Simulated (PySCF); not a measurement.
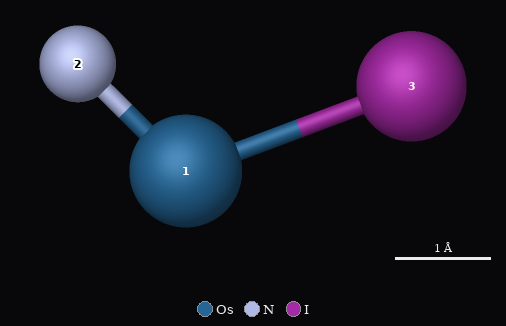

*The structure as given in the input (ball-and-stick view, seen on its broad side; atoms are numbered from 1 in the order of the input). Sticks mark near contacts.*

## Frequency calculation of OsNI

- system: OsNI
- method: UKS-based PBE0, Os def2-TZVP with ECP60, N def2-TZVP, I def2-TZVP with ECP28; non-relativistic Hamiltonian with a scalar-relativistic core potential; density fitting (PySCF 2.14.0)

## What the program printed
```
init E= -443.083758376051
  alpha nocc = 24  HOMO = -0.250849309372463  LUMO = -0.139201169592226
  beta  nocc = 24  HOMO = -0.250849336664131  LUMO = -0.139201169592226
  HOMO = -0.250849309372  LUMO = -0.139201169592  gap/eV = 3.03810
cycle= 1 E= -443.083758376006  delta_E= 4.5e-11  |g|= 1.23e-05  |ddm|= 1.38e-05
  alpha nocc = 24  HOMO = -0.250846063086373  LUMO = -0.139197883884087
  beta  nocc = 24  HOMO = -0.250846088075477  LUMO = -0.139197883884087
  HOMO = -0.250846063086  LUMO = -0.139197883884  gap/eV = 3.03810
cycle= 2 E= -443.08375837527  delta_E= 7.36e-10  |g|= 4.55e-05  |ddm|= 3.47e-05
  alpha nocc = 24  HOMO = -0.250848222720944  LUMO = -0.13919990340615
  beta  nocc = 24  HOMO = -0.250848247269956  LUMO = -0.13919990340615
  HOMO = -0.250848222721  LUMO = -0.139199903406  gap/eV = 3.03811
cycle= 3 E= -443.083758376049  delta_E= -7.79e-10  |g|= 6.11e-06  |ddm|= 2.5e-05
  alpha nocc = 24  HOMO = -0.250848425181818  LUMO = -0.139200323428959
  beta  nocc = 24  HOMO = -0.250848449041671  LUMO = -0.139200323428959
  HOMO = -0.250848425182  LUMO = -0.139200323429  gap/eV = 3.03810
cycle= 4 E= -443.083758376072  delta_E= -2.27e-11  |g|= 4.72e-07  |ddm|= 5.31e-06
  alpha nocc = 24  HOMO = -0.250848327970167  LUMO = -0.139200303896418
  beta  nocc = 24  HOMO = -0.250848349815772  LUMO = -0.139200303896418
  HOMO = -0.25084832797  LUMO = -0.139200303896  gap/eV = 3.03810
Extra cycle  E= -443.083758376069  delta_E= 2.27e-12  |g|= 1.03e-06  |ddm|= 2.35e-06
converged SCF energy = -443.083758376069  <S^2> = 0.58115471  2S+1 = 1.8233537
```

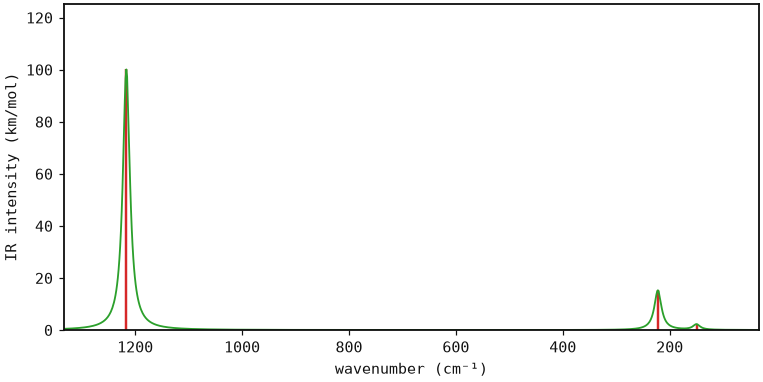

*Harmonic infrared spectrum, unscaled: sticks (degenerate modes added up, dark ones marked on the axis) with a Lorentzian envelope of 16 cm⁻¹ full width, scaled to the tallest stick.*

3 modes from 150 to 1216 cm⁻¹, none imaginary. The strongest line is at 1216 cm⁻¹ (100 km/mol). All modes, in cm⁻¹ (km/mol): 150 (2.1), 222 (15.2), 1216 (100).

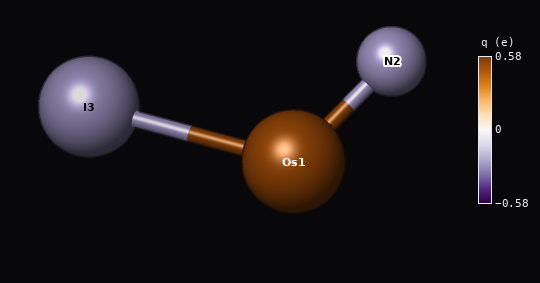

*Mulliken charges, as the colour of each atom (ball-and-stick view, seen at an oblique angle; atoms are numbered from 1 in the order of the input).*

By element: Os +0.55, N −0.27 and I −0.28 e.

This output came from the following input.

## Input
```python
from pyscf import gto, scf, dft
mol = gto.M(atom='''
Os    -0.756787     0.000000    -0.561392
N     -2.109295     0.000000     0.298807
I      1.376954     0.000000     0.815636''',
    basis={'Os': 'def2-TZVP', 'N': 'def2-TZVP', 'I': 'def2-TZVP'},
    ecp={'Os': 'def2-TZVP', 'I': 'def2-TZVP'},
    charge=0, spin=0)
mf = dft.UKS(mol, xc='PBE0')
mf.grids.atom_grid = (75, 302)
aux = {'Os': 'def2-universal-JKFIT', 'N': 'def2-universal-JKFIT', 'I': 'def2-universal-JKFIT'}
mf = mf.density_fit(auxbasis=aux)
mf.conv_tol = 1e-09
mf.diis_space = 10
mf.max_cycle = 60
mf.verbose = 4
mf.kernel()
```

The script is an equivalent of the set-up of the self-consistent field. The run itself was carried out by a driver, which started from the orbitals of the step before it where there was one and computed the further properties.

Run as:
```bash
OMP_NUM_THREADS=2 python axn.py task.json out
```

## Results in brief

- outcome: converged
- total energy: −443.083758 hartree
- ⟨S²⟩: 0.581
- HOMO: −6.83 eV
- LUMO: −3.79 eV
- zero-point energy: 0.003619 hartree
- dipole moment: 2.34 D
- wavenumbers, lowest and highest: 150 and 1216 cm⁻¹
- hardware: 2 CPU threads, shared host
- wall time: 2 min (CPU time 3.9 min)

## Notes

Checks after the run noted: the SCF density has lower symmetry than the nuclear frame; spin contamination. ⟨S²⟩ is 0.58 against 0.00 for a pure state: the solution is spin-contaminated.
